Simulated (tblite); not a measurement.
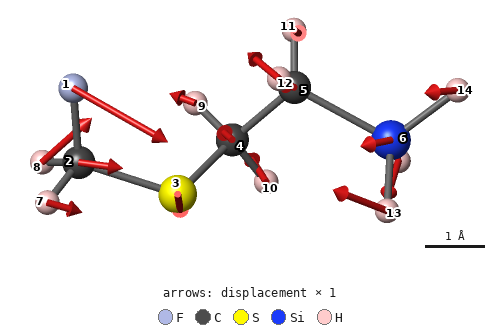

This is a relaxation of C₃H₉FSSi. The starting structure is drawn; red arrows show the displacements, at their true length. The two geometries are superimposed by the best rigid fit.

The picture is a ball-and-stick view, seen at a tilt.

Computed with GFN2-xTB geometry optimisation, gas phase (tblite 0.8.0). 

Question: What happened in the run?

Answer: After 153 geometry steps the energy has fallen by 58.7 kJ/mol. The atom that moves furthest after the best rigid fit is the F atom (1.94 Å). Largest moves by element: F 1.94 Å, H 1.31 Å, S 1.00 Å, C 0.78 Å, Si 0.75 Å. Near-neighbour distances that change, for instance: S–Si 3.816 → 3.330 Å, C–F 1.404 → 1.365 Å, C–Si 1.876 → 1.911 Å, C–S 1.778 → 1.810 Å. Bond angles that change, for instance: C–S–C 114.8° → 100.5°, S–C–H 114.0° → 107.1°, C–C–Si 106.4° → 112.9°. Among other motions, groups turn about C–C by about 50°, C–S by about 40°. The run took 1.6 s on 1 thread of Arm Neoverse N1, on a shared host.
